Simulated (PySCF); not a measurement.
# C6H2FeN6 (-2): ligand-field states, spin distribution

Wanted: ligand-field states, spin distribution for C6H2FeN6 (-2).

Computed with PySCF 2.14.0 and routines of our own; the level stands in each step. Atoms count from 0.

### Step 1. The system as given

15 atoms, charge -2, states of the metal's open shell are computed; geometry from: model start, shaken.

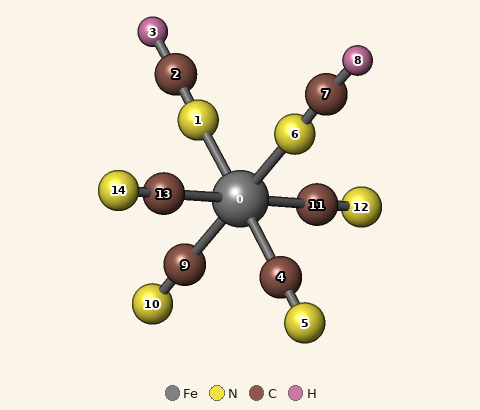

The starting geometry (iron grey, nitrogen yellow, carbon brown, hydrogen pink); sticks join atoms by distance alone.

### Step 2. Relaxing the molecule at PBE0-D3(BJ)/def2-SVP

Job settings and geometry (Å):

```
{"job": {"xc": "PBE0", "basis": "def2-SVP", "d3": "d3bj", "grid": 1, "maxiter": 45, "solvent": "water", "kind": "geom"}, "charge": -2, "metal": "Fe", "open_shell": "d6"}
Fe     0.000020     0.004480    -0.004110
N     -0.013360    -0.006820     2.015130
C      0.000900     0.020100     3.172620
H     -0.009310     0.007350     4.265350
C      0.001580    -0.013960    -2.010440
N      0.010430    -0.020160    -3.181860
N      2.001480    -0.019340    -0.027630
C      3.176470    -0.019010     0.004070
H      4.262350    -0.002800    -0.037750
C     -2.018080    -0.000730     0.001700
N     -3.197950    -0.007170    -0.014680
C     -0.012130     2.025910    -0.012110
N     -0.000490     3.188270    -0.008750
C     -0.001680    -2.008340     0.000960
N     -0.018380    -3.173860     0.020380
```

The run is started by

```sh
$ OMP_NUM_THREADS=1 python lf_run.py task.json out
```

One launch serves the whole session: the jobs run in the order shown.

The log of the run:

```text
step   0  E = -1820.84924864  max force = 0.053523
step   1  E = -1820.85842241  max force = 0.011266
step   2  E = -1820.85843832  max force = 0.027388
step   3  E = -1820.86064244  max force = 0.004067
step   4  E = -1820.86082083  max force = 0.001311
step   5  E = -1820.86082348  max force = 0.000786
step   6  E = -1820.86085440  max force = 0.000506
step   7  E = -1820.86086062  max force = 0.000292
optimisation converged
```

Wall time 7.5 min (1 thread of Arm Neoverse V1, shared host); peak memory 1.5 GiB.

Along the way:

```tsv
step	energy from step 0 (eV)	largest force component (eV/Å)
0	0.0000	2.7523
1	-0.2496	0.5793
2	-0.2501	1.4083
3	-0.3100	0.2091
4	-0.3149	0.0674
5	-0.3150	0.0404
6	-0.3158	0.0260
7	-0.3160	0.0150
```

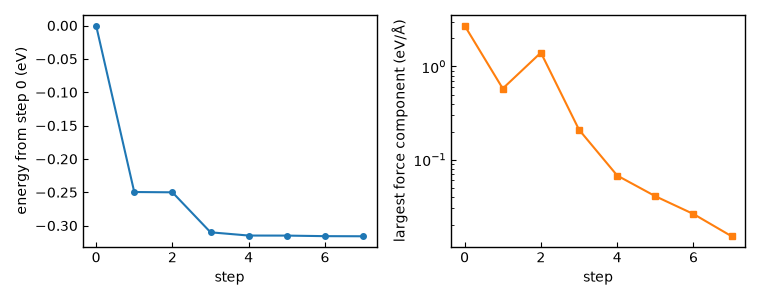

Energy and largest force along the relaxation.

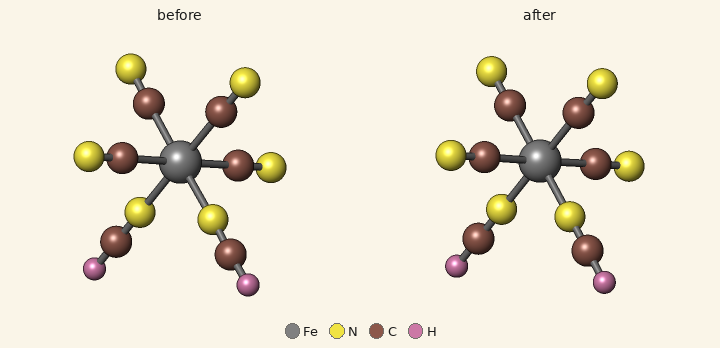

The geometry before (left) and after (right).

Distances of close pairs at the start and the end, largest changes first:

```tsv
bond	before (Å)	after (Å)	change (Å)
Fe0–N1	2.019	1.912	-0.107
Fe0–C9	2.018	1.913	-0.105
Fe0–C4	2.006	1.913	-0.094
Fe0–N6	2.002	1.912	-0.090
Fe0–C11	2.021	1.940	-0.081
Fe0–C13	2.013	1.940	-0.072
N6–C7	1.175	1.153	-0.023
C2–H3	1.093	1.083	-0.010
```

The final coordinates are the input of the step that follows.

```tsv
at the end point	value
point group (found at 0.08 Å tolerance)	C2v
rotational constants (GHz, main isotopes)	0.706, 0.705, 0.699
```

### Step 3. Ligand-field states: state-averaged CASSCF in water

Job settings and geometry (Å):

```
{"job": {"kind": "lf", "basis": {"metal": "x2c-TZVPall", "ligand": "x2c-SVPall"}, "nevpt": true, "solvent": "water"}, "charge": -2, "metal": "Fe", "open_shell": "d6"}
Fe     0.000000     0.000000     0.000000
N      1.912177     0.009237     0.000000
C      3.064916     0.027835     0.000000
H      4.147463     0.038466     0.000000
C     -1.912631    -0.005252    -0.000000
N     -3.084251     0.001075    -0.000000
N      0.009237     1.912177     0.000000
C      0.027835     3.064916     0.000000
H      0.038466     4.147463     0.000000
C     -0.005252    -1.912631    -0.000000
N      0.001075    -3.084251    -0.000000
C     -0.009465    -0.009465     1.940338
N     -0.004059    -0.004059     3.111649
C     -0.009465    -0.009465    -1.940338
N     -0.004059    -0.004059    -3.111649
```

Method: state-averaged CASSCF of the metal d shell, SC-NEVPT2 on the averaged canonical orbitals, state-interaction spin-orbit coupling.

The log of the run:

```text
basis functions 226, electrons 108, active (6e, 5o)
stage 1: DIIS on the effective Fock matrix, level shift 0.30
cycle   1  E = -1817.7133776651  dE = -1.818e+03  max|g| = 2.989e+00
cycle   2  E = -1822.4687415888  dE = -4.755e+00  max|g| = 1.969e+00
cycle   3  E = -1822.0162561196  dE =  4.525e-01  max|g| = 2.362e+00
cycle   4  E = -1825.7599139170  dE = -3.744e+00  max|g| = 3.049e-01
cycle   5  E = -1826.0721750609  dE = -3.123e-01  max|g| = 1.561e-01
cycle   6  E = -1826.1153934019  dE = -4.322e-02  max|g| = 7.075e-02
cycle   7  E = -1826.1276252467  dE = -1.223e-02  max|g| = 2.615e-02
cycle   8  E = -1826.1296725391  dE = -2.047e-03  max|g| = 1.304e-02
cycle   9  E = -1826.1302765355  dE = -6.040e-04  max|g| = 9.046e-03
cycle  10  E = -1826.1305418617  dE = -2.653e-04  max|g| = 4.951e-03
cycle  11  E = -1826.1305810833  dE = -3.922e-05  max|g| = 5.399e-03
...
cycle  34  E = -1826.1306392538  dE =  6.798e-10  max|g| = 1.804e-04
cycle  35  E = -1826.1306392539  dE = -8.049e-11  max|g| = 1.811e-04
cycle  36  E = -1826.1306392551  dE = -1.152e-09  max|g| = 1.780e-04
cycle  37  E = -1826.1306392548  dE =  2.228e-10  max|g| = 1.724e-04
cycle  38  E = -1826.1306392549  dE = -1.078e-10  max|g| = 1.713e-04
cycle  39  E = -1826.1306392660  dE = -1.104e-08  max|g| = 1.407e-04
cycle  40  E = -1826.1306392565  dE =  9.445e-09  max|g| = 1.607e-04
stage 2: quasi-Newton rotations from the point of smallest gradient
cycle  42  E = -1826.1306392974  dE = -3.575e-08  max|g| = 2.979e-05
cycle  43  E = -1826.1306392984  dE = -1.013e-09  max|g| = 3.639e-05
cycle  44  E = -1826.1306392994  dE = -1.030e-09  max|g| = 8.012e-06
converged average energy = -1826.1306392994

 mult deg   label        CASSCF/cm-1   NEVPT2/cm-1
   1   1   1A1                 0.0           0.0
   3   1   3B2             10795.9       19552.4
   3   1   3B1             12148.1       21387.7
   3   1   3A2             12173.7       21438.4
   3   1   3B1             17466.7       26676.5
   3   1   3A2             17539.5       26724.3
   1   1   1B2             18977.3       27711.4
   3   1   3A1             19185.7       29026.2
   1   1   1A2             20269.8       29581.4
   1   1   1B1             20308.8       29621.4
   5   1   5A1             12141.9       31260.1
   5   1   5B1             12373.9       31482.6
   5   1   5A2             12420.7       31547.9
   1   1   1B1             31357.7       39405.3
   1   1   1A2             31471.9       39505.0
   1   1   1A1             32824.2       42065.4
   3   1   3B1             31916.3       49001.1
   3   1   3A2             31933.4       49006.6
   3   1   3A1             33471.2       50496.8
   3   1   3B2             33052.0       50718.0
   3   1   3B1             33899.4       51042.8
   3   1   3A2             33892.1       51067.2
   3   1   3A2             36581.1       53125.7
   3   1   3B1             36584.6       53129.4
   3   1   3A1             36087.1       53139.1
   3   1   3B2             36426.8       53524.1
   3   1   3B2             37799.5       54651.9
   3   1   3A1             41320.9       56538.8
   3   1   3A2             41317.8       56563.5
   3   1   3B1             41326.6       56573.7
   1   1   1A1             41126.5       56843.1
   1   1   1B1             42125.1       57488.4
   1   1   1A2             42126.1       57524.7
   1   1   1A1             43460.9       58641.4
   1   1   1A1             43986.7       60419.1
   1   1   1B2             43805.1       60685.2
   5   1   5B2             35108.5       61016.4
   5   1   5A1             36935.5       63600.9
   1   1   1A2             49603.3       65642.6
   1   1   1B1             49700.7       65768.4
   3   1   3B2             48004.4       65978.3
   1   1   1B2             49648.3       66004.5
   1   1   1B1             51844.1       66115.4
   1   1   1A2             51856.6       66134.1
   1   1   1B2             50939.5       66911.8
   1   1   1A1             52714.7       67253.8
   3   1   3B2             53908.2       73558.3
   1   1   1B2             59387.2       73946.6
   1   1   1A1             59780.7       75270.6
   3   1   3B2             59185.6       75731.2
   3   1   3B1             55537.0       77369.7
   3   1   3A2             55554.9       77390.4
   3   1   3A2             61160.8       78035.8
   3   1   3B1             61115.1       78059.5
   3   1   3B2             55303.5       79303.1
   3   1   3B1             58223.2       80465.9
   3   1   3A2             58240.4       80495.3
   1   1   1A1             62738.2       80978.4
   3   1   3A1             56819.1       81223.1
   3   1   3A1             59178.3       82221.7

spin-orbit levels / cm-1
      0.00  x1  1A1 1.00
  19533.97  x1  3B2 0.98
  19544.15  x1  3B2 0.99
  19545.14  x1  3B2 0.99
  21347.69  x1  3B1 0.71 3A2 0.29
  21348.69  x1  3B1 0.65 3A2 0.35
  21408.10  x1  3B1 0.99
  21457.07  x1  3A2 0.99
  21467.90  x1  3A2 0.71 3B1 0.29
  21511.85  x1  3A2 0.64 3B1 0.34
  26561.35  x1  3B1 0.57 3A2 0.36 1B2 0.07
  26647.12  x1  3B1 0.98
  26650.96  x1  3B1 0.67 3A2 0.33
  26696.09  x1  3A2 0.98
  26767.85  x1  3A2 0.60 3B1 0.39
  26790.89  x1  3A2 0.67 3B1 0.33
  27820.93  x1  1B2 0.93 3A2 0.04 3B1 0.03
  28952.13  x1  3A1 0.87 1A2 0.10
  28956.69  x1  3A1 0.88 1B1 0.09
  29054.97  x1  3A1 0.98
  29703.52  x1  1A2 0.89 3A1 0.11
  29737.80  x1  1B1 0.90 3A1 0.10
  31144.51  x1  5A1 0.67 5B1 0.18 5A2 0.14
  31160.82  x1  5A1 0.65 5B1 0.24 5A2 0.10
  31166.29  x1  5A1 0.67 5A2 0.20 5B1 0.13
  31272.38  x1  5A1 0.89 5B1 0.06 5A2 0.04
  31273.34  x1  5A1 0.90 5A2 0.05 5B1 0.05
  31445.91  x1  5B1 0.61 5A2 0.27 5A1 0.10
  31454.71  x1  5B1 0.44 5A2 0.39 5A1 0.15
  31495.31  x1  5B1 0.62 5A2 0.36
```

Run time: 59 s. Hardware: 1 thread of Arm Neoverse V1, shared host; peak memory 0.94 GiB.

Warnings kept with the result: strongly covalent, metal-shell active space is small for this complex.

Key values:

```tsv
quantity	value
spin-orbit constant ζ	382 cm⁻¹
```

Powder susceptibility:

```tsv
T (K)	χT (cm³ K/mol)	μ(eff)
2	0.000	0.04
5	0.001	0.06
10	0.001	0.09
20	0.002	0.12
30	0.003	0.15
50	0.005	0.20
75	0.007	0.24
100	0.010	0.28
150	0.015	0.34
200	0.019	0.39
250	0.024	0.44
300	0.029	0.48
```

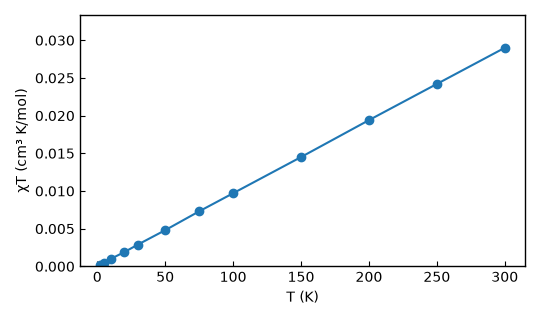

χT against temperature.

Orbitals, density, ELF and potential are computed afterwards from the orbital file.

In these pictures sticks join atoms by distance alone, so bonds to metals can be missing or extra.

### Step 4. Spin distribution: unrestricted DFT, spin states

The job, as its differences from that of step 3:

```diff
@@ -1,2 +1,2 @@
-{"job": {"kind": "lf", "basis": {"metal": "x2c-TZVPall", "ligand": "x2c-SVPall"}, "nevpt": true, "solvent": "water"}, "charge": -2, "metal": "Fe", "open_shell": "d6"}
+{"job": {"kind": "spin", "xc": "BP86"}, "charge": -2, "metal": "Fe", "open_shell": "d6"}
 Fe     0.000000     0.000000     0.000000
```

With the program's defaults for keys left out, this is: unrestricted DFT energies of the spin multiplicities at one geometry, beside CASSCF and NEVPT2 of the metal shell.

The log of the run:

```text
multiplicity 5
final grid: 157200 points
cycle   1  E = -1831.0431439198  dE =  4.992e-03  |g| = 7.240e-01  |ddm| = 1.755e+00
cycle   2  E = -1823.9343011036  dE =  7.109e+00  |g| = 5.200e+00  |ddm| = 2.435e+00
cycle   3  E = -1830.9811090707  dE = -7.047e+00  |g| = 8.241e-01  |ddm| = 1.863e+00
cycle   4  E = -1831.1652481127  dE = -1.841e-01  |g| = 3.609e-01  |ddm| = 6.556e-01
cycle   5  E = -1831.2031960952  dE = -3.795e-02  |g| = 1.334e-01  |ddm| = 2.952e-01
cycle   6  E = -1831.2066717505  dE = -3.476e-03  |g| = 9.287e-02  |ddm| = 1.792e-01
cycle   7  E = -1831.2104149582  dE = -3.743e-03  |g| = 2.541e-02  |ddm| = 1.149e-01
cycle   8  E = -1831.2106693846  dE = -2.544e-04  |g| = 6.327e-03  |ddm| = 2.120e-02
cycle   9  E = -1831.2106843332  dE = -1.495e-05  |g| = 1.247e-03  |ddm| = 5.781e-03
cycle  10  E = -1831.2106854343  dE = -1.101e-06  |g| = 4.046e-04  |ddm| = 2.190e-03
cycle  11  E = -1831.2106854027  dE =  3.162e-08  |g| = 3.533e-04  |ddm| = 8.156e-04
converged SCF energy = -1831.2106854027
multiplicity 1
final grid: 157200 points
cycle   1  E = -1831.3836828177  dE = -2.152e-01  |g| = 1.774e-01  |ddm| = 1.446e+00
cycle   2  E = -1831.3305557161  dE =  5.313e-02  |g| = 3.792e-01  |ddm| = 5.015e-01
cycle   3  E = -1831.3924778803  dE = -6.192e-02  |g| = 1.490e-01  |ddm| = 3.367e-01
cycle   4  E = -1831.3890678525  dE =  3.410e-03  |g| = 2.200e-01  |ddm| = 1.310e-01
cycle   5  E = -1831.4004569965  dE = -1.139e-02  |g| = 2.078e-02  |ddm| = 8.225e-02
cycle   6  E = -1831.4005916423  dE = -1.346e-04  |g| = 1.056e-02  |ddm| = 2.479e-02
cycle   7  E = -1831.4006339842  dE = -4.234e-05  |g| = 3.586e-03  |ddm| = 9.171e-03
cycle   8  E = -1831.4006401561  dE = -6.172e-06  |g| = 1.046e-03  |ddm| = 4.140e-03
cycle   9  E = -1831.4006404083  dE = -2.522e-07  |g| = 7.007e-04  |ddm| = 9.814e-04
converged SCF energy = -1831.4006404083
```

It took 69 s on 1 thread of Arm Neoverse V1, shared host; peak memory 1.2 GiB.

### Step 5. Spin distribution: unrestricted DFT, spin states

The job, as its differences from that of step 4:

```diff
@@ -1,2 +1,2 @@
-{"job": {"kind": "spin", "xc": "BP86"}, "charge": -2, "metal": "Fe", "open_shell": "d6"}
+{"job": {"kind": "spin", "xc": "TPSSh"}, "charge": -2, "metal": "Fe", "open_shell": "d6"}
 Fe     0.000000     0.000000     0.000000
```

Method: unrestricted DFT energies of the spin multiplicities at one geometry, beside CASSCF and NEVPT2 of the metal shell.

The log of the run:

```text
multiplicity 5
final grid: 157200 points
cycle   1  E = -1830.9930016669  dE = -7.859e-02  |g| = 3.105e-01  |ddm| = 1.081e+00
cycle   2  E = -1830.5687034476  dE =  4.243e-01  |g| = 1.311e+00  |ddm| = 7.996e-01
cycle   3  E = -1831.0174088081  dE = -4.487e-01  |g| = 1.209e-01  |ddm| = 6.612e-01
cycle   4  E = -1831.0213854209  dE = -3.977e-03  |g| = 8.708e-02  |ddm| = 1.511e-01
cycle   5  E = -1831.0244387851  dE = -3.053e-03  |g| = 1.707e-02  |ddm| = 7.642e-02
cycle   6  E = -1831.0245639268  dE = -1.251e-04  |g| = 7.228e-03  |ddm| = 1.945e-02
cycle   7  E = -1831.0245830081  dE = -1.908e-05  |g| = 3.985e-03  |ddm| = 7.410e-03
cycle   8  E = -1831.0245922233  dE = -9.215e-06  |g| = 1.615e-03  |ddm| = 4.908e-03
cycle   9  E = -1831.0245941831  dE = -1.960e-06  |g| = 7.528e-04  |ddm| = 3.111e-03
cycle  10  E = -1831.0245945361  dE = -3.530e-07  |g| = 6.931e-04  |ddm| = 1.421e-03
converged SCF energy = -1831.0245945361
multiplicity 1
final grid: 157200 points
cycle   1  E = -1831.1804070337  dE = -1.496e-01  |g| = 1.264e-01  |ddm| = 1.031e+00
cycle   2  E = -1831.1468415218  dE =  3.357e-02  |g| = 4.135e-01  |ddm| = 2.969e-01
cycle   3  E = -1831.1696978934  dE = -2.286e-02  |g| = 2.704e-01  |ddm| = 2.281e-01
cycle   4  E = -1831.1881345143  dE = -1.844e-02  |g| = 6.583e-02  |ddm| = 1.403e-01
cycle   5  E = -1831.1896256422  dE = -1.491e-03  |g| = 2.353e-02  |ddm| = 4.073e-02
cycle   6  E = -1831.1897099883  dE = -8.435e-05  |g| = 1.318e-02  |ddm| = 1.251e-02
cycle   7  E = -1831.1897654372  dE = -5.545e-05  |g| = 3.421e-03  |ddm| = 7.736e-03
cycle   8  E = -1831.1897686421  dE = -3.205e-06  |g| = 1.349e-03  |ddm| = 2.561e-03
cycle   9  E = -1831.1897692021  dE = -5.600e-07  |g| = 3.796e-04  |ddm| = 9.324e-04
converged SCF energy = -1831.1897692021
```

Run time: 2.6 min. Hardware: 1 thread of Arm Neoverse V1, shared host; peak memory 1.2 GiB.

### Step 6. Spin distribution: unrestricted DFT, spin states

The job, as its differences from that of step 5:

```diff
@@ -1,2 +1,2 @@
-{"job": {"kind": "spin", "xc": "TPSSh"}, "charge": -2, "metal": "Fe", "open_shell": "d6"}
+{"job": {"kind": "spin", "xc": "B3LYP"}, "charge": -2, "metal": "Fe", "open_shell": "d6"}
 Fe     0.000000     0.000000     0.000000
```

Level: unrestricted DFT energies of the spin multiplicities at one geometry, beside CASSCF and NEVPT2 of the metal shell.

The log of the run:

```text
multiplicity 5
final grid: 157200 points
cycle   1  E = -1830.9930118591  dE = -9.323e-02  |g| = 1.731e-01  |ddm| = 1.135e+00
cycle   2  E = -1830.9341693605  dE =  5.884e-02  |g| = 5.020e-01  |ddm| = 4.095e-01
cycle   3  E = -1831.0033712837  dE = -6.920e-02  |g| = 1.005e-01  |ddm| = 3.320e-01
cycle   4  E = -1831.0062955286  dE = -2.924e-03  |g| = 4.110e-02  |ddm| = 1.044e-01
cycle   5  E = -1831.0069942500  dE = -6.987e-04  |g| = 1.661e-02  |ddm| = 3.893e-02
cycle   6  E = -1831.0071464837  dE = -1.522e-04  |g| = 5.670e-03  |ddm| = 2.024e-02
cycle   7  E = -1831.0071603879  dE = -1.390e-05  |g| = 3.827e-03  |ddm| = 6.832e-03
cycle   8  E = -1831.0071725978  dE = -1.221e-05  |g| = 9.072e-04  |ddm| = 6.608e-03
cycle   9  E = -1831.0071743695  dE = -1.772e-06  |g| = 9.489e-04  |ddm| = 3.817e-03
cycle  10  E = -1831.0071747494  dE = -3.799e-07  |g| = 4.312e-04  |ddm| = 8.341e-04
converged SCF energy = -1831.0071747494
multiplicity 1
final grid: 157200 points
cycle   1  E = -1831.1397953197  dE = -1.274e-01  |g| = 2.255e-01  |ddm| = 1.101e+00
cycle   2  E = -1830.7772387008  dE =  3.626e-01  |g| = 1.268e+00  |ddm| = 5.979e-01
cycle   3  E = -1831.1503487086  dE = -3.731e-01  |g| = 1.521e-01  |ddm| = 5.045e-01
cycle   4  E = -1831.1573684016  dE = -7.020e-03  |g| = 6.720e-02  |ddm| = 1.315e-01
cycle   5  E = -1831.1588776580  dE = -1.509e-03  |g| = 2.969e-02  |ddm| = 3.948e-02
cycle   6  E = -1831.1590579363  dE = -1.803e-04  |g| = 1.366e-02  |ddm| = 1.161e-02
cycle   7  E = -1831.1591018140  dE = -4.388e-05  |g| = 6.220e-03  |ddm| = 8.400e-03
cycle   8  E = -1831.1591155210  dE = -1.371e-05  |g| = 2.310e-03  |ddm| = 4.837e-03
cycle   9  E = -1831.1591168813  dE = -1.360e-06  |g| = 5.323e-04  |ddm| = 1.076e-03
cycle  10  E = -1831.1591169848  dE = -1.035e-07  |g| = 1.123e-04  |ddm| = 3.780e-04
converged SCF energy = -1831.1591169848
```

Run time: 1.8 min. Hardware: 1 thread of Arm Neoverse V1, shared host; peak memory 1.2 GiB.

### Step 7. Spin distribution: unrestricted DFT, spin states

The job, as its differences from that of step 6:

```diff
@@ -1,2 +1,2 @@
-{"job": {"kind": "spin", "xc": "B3LYP"}, "charge": -2, "metal": "Fe", "open_shell": "d6"}
+{"job": {"kind": "spin", "xc": "PBE0"}, "charge": -2, "metal": "Fe", "open_shell": "d6"}
 Fe     0.000000     0.000000     0.000000
```

Method: unrestricted DFT energies of the spin multiplicities at one geometry, beside CASSCF and NEVPT2 of the metal shell.

The log of the run:

```text
multiplicity 5
final grid: 157200 points
cycle   1  E = -1830.0820881288  dE = -7.845e-02  |g| = 1.521e-01  |ddm| = 8.922e-01
cycle   2  E = -1830.0522453530  dE =  2.984e-02  |g| = 3.683e-01  |ddm| = 3.231e-01
cycle   3  E = -1830.0907691750  dE = -3.852e-02  |g| = 8.901e-02  |ddm| = 2.489e-01
cycle   4  E = -1830.0929474363  dE = -2.178e-03  |g| = 3.269e-02  |ddm| = 7.403e-02
cycle   5  E = -1830.0934421158  dE = -4.947e-04  |g| = 1.817e-02  |ddm| = 3.602e-02
cycle   6  E = -1830.0936476398  dE = -2.055e-04  |g| = 4.801e-03  |ddm| = 2.482e-02
cycle   7  E = -1830.0936681377  dE = -2.050e-05  |g| = 3.443e-03  |ddm| = 8.072e-03
cycle   8  E = -1830.0936838974  dE = -1.576e-05  |g| = 1.111e-03  |ddm| = 8.359e-03
cycle   9  E = -1830.0936871237  dE = -3.226e-06  |g| = 9.338e-04  |ddm| = 5.056e-03
cycle  10  E = -1830.0936875941  dE = -4.703e-07  |g| = 5.734e-04  |ddm| = 1.036e-03
converged SCF energy = -1830.0936875941
multiplicity 1
final grid: 157200 points
cycle   1  E = -1830.2151324647  dE = -1.113e-01  |g| = 2.039e-01  |ddm| = 8.885e-01
cycle   2  E = -1829.9411973618  dE =  2.739e-01  |g| = 1.101e+00  |ddm| = 5.236e-01
cycle   3  E = -1830.2287728041  dE = -2.876e-01  |g| = 9.804e-02  |ddm| = 4.215e-01
cycle   4  E = -1830.2319494100  dE = -3.177e-03  |g| = 5.585e-02  |ddm| = 9.583e-02
cycle   5  E = -1830.2328972005  dE = -9.478e-04  |g| = 2.875e-02  |ddm| = 3.312e-02
cycle   6  E = -1830.2331067918  dE = -2.096e-04  |g| = 1.019e-02  |ddm| = 1.515e-02
cycle   7  E = -1830.2331354955  dE = -2.870e-05  |g| = 5.526e-03  |ddm| = 9.883e-03
cycle   8  E = -1830.2331484925  dE = -1.300e-05  |g| = 1.383e-03  |ddm| = 3.977e-03
cycle   9  E = -1830.2331489331  dE = -4.406e-07  |g| = 6.073e-04  |ddm| = 7.794e-04
converged SCF energy = -1830.2331489331
```

It took 1.7 min on 1 thread of Arm Neoverse V1, shared host; peak memory 1.2 GiB.

(Continued in part 2 of 2.)
